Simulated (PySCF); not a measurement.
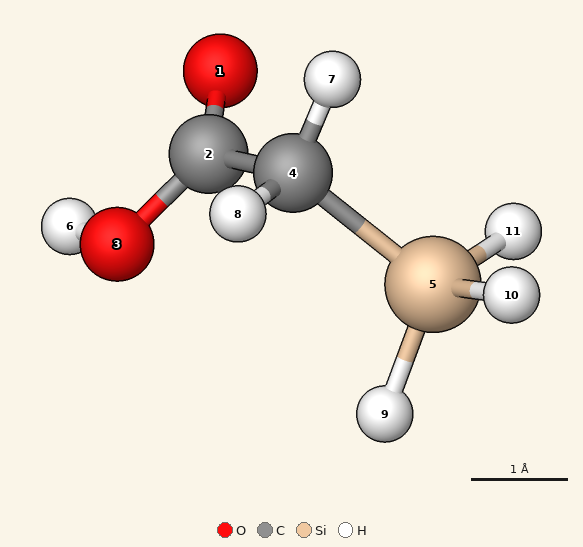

Fig. 1: The structure (ball-and-stick view, seen at a tilt; atoms are numbered from 1 in the order of the input). Bond lengths as drawn: C–C 1.50 Å, C–H 1.10 Å, C–O 1.20 to 1.34 Å, C–Si 1.90 Å, H–O 0.97 Å and H–Si 1.49 Å.

**C2H6O2Si: core-level calculation**

System: C2H6O2Si, SMILES O=C(O)C[SiH3].
Method: delta-SCF UKS HF, pcX-2 on the ionised atom, pcseg-1 elsewhere, spin-free X2C (PySCF 2.14.0).

The run did not end well. Figures and captions count atoms from 1; the log counts them from 0 in places.

Input file:
```
{"job": {"kind": "xps", "xc": "HF"}, "charge": 0, "multiplicity": 1}
O      1.146647     0.264880     1.884852
C      1.093442     0.102415     0.694158
O      1.912394    -0.741082     0.044467
C      0.115474     0.753358    -0.230934
Si    -1.463217    -0.275660    -0.471545
H      2.482096    -1.138610     0.721016
H     -0.177199     1.722775     0.196620
H      0.568274     0.906872    -1.221684
H     -1.126018    -1.598667    -1.074006
H     -2.372107     0.471094    -1.391385
H     -2.142249    -0.483418     0.840180
```

The first line tells a small driver script what to run in PySCF; the rest is the geometry in Å.

Run on 1 CPU thread, shared host.

Command:
```bash
OMP_NUM_THREADS=1 python <driver script> task.json out
```

The program's output:
```
ground state, core basis on atom 0 (O), 135 functions
  cycle   1  E = -518.39820257  |g| = 8.30e-01
  cycle   2  E = -518.49219096  |g| = 6.09e-01
  cycle   3  E = -518.55498548  |g| = 7.44e-02
  cycle   4  E = -518.55688448  |g| = 3.34e-02
  cycle   5  E = -518.55720405  |g| = 9.25e-03
  cycle   6  E = -518.55725378  |g| = 4.01e-03
  cycle   7  E = -518.55726576  |g| = 1.34e-03
  cycle   8  E = -518.55726694  |g| = 4.11e-04
  E(ground) = -518.55726694 Eh
hole in O 1s of atom 0
  cycle   1  E = -497.99432489  |g| = 2.20e+00
  cycle   2  E = -498.50866869  |g| = 1.19e+00
[... 267 cycles left out ...]
  cycle   9  E = -450.68816671  |g| = 4.03e-04
  E(ion) = -450.68816671 Eh   <S^2> = 0.7550   hole on atom = 1.000   binding energy = 1847.824 eV
hole in Si 2p of atom 4
  cycle   1  E = -514.35191387  |g| = 1.20e+00
  cycle   2  E = -514.64144922  |g| = 3.90e-01
  cycle   3  E = -514.66752001  |g| = 3.03e-02
  cycle   4  E = -514.66806192  |g| = 1.54e-02
  cycle   5  E = -514.66821790  |g| = 7.45e-03
  cycle   6  E = -514.66829349  |g| = 4.20e-03
  cycle   7  E = -514.66833098  |g| = 1.84e-03
  cycle   8  E = -514.66834049  |g| = 7.25e-04
  cycle   9  E = -514.66834173  |g| = 2.82e-04
  E(ion) = -514.66834173 Eh   <S^2> = 0.7610   hole on atom = 1.002   binding energy = 106.835 eV
  2p3/2 = 106.639 eV   2p1/2 = 107.234 eV
```

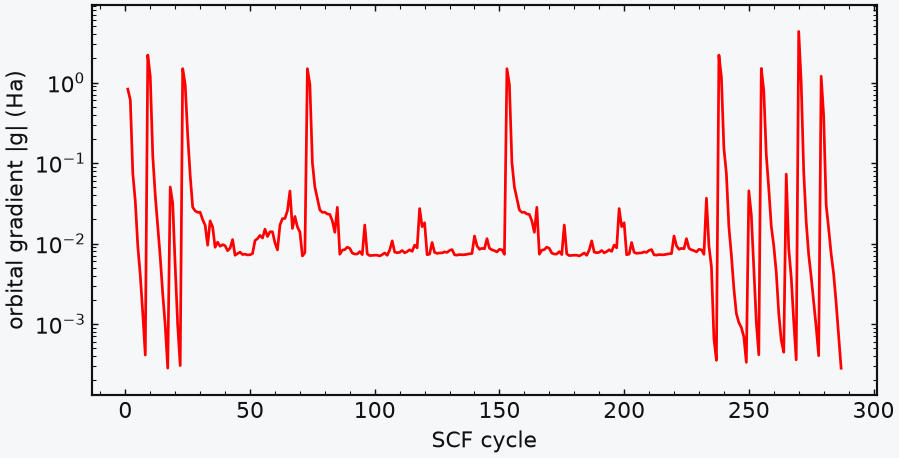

Fig. 2: Convergence of the self-consistent field: orbital gradient |g| against the SCF cycle. All cycles printed in the log are drawn one after another.

What the run reported:

- outcome: not converged
- wall time: 54 s
- peak memory: 0.53 GiB

The run did not converge. At least one of its steps failed, so the values that rest on that step are not results. The core-hole state is spin-contaminated. Checks after the run noted: C1s on atom 1: valence filled by overlap, may be an excited ion; C1s on atom 1: not converged or hole moved.

Hardware used: one thread of Arm Neoverse V1. The machine was shared with other jobs.
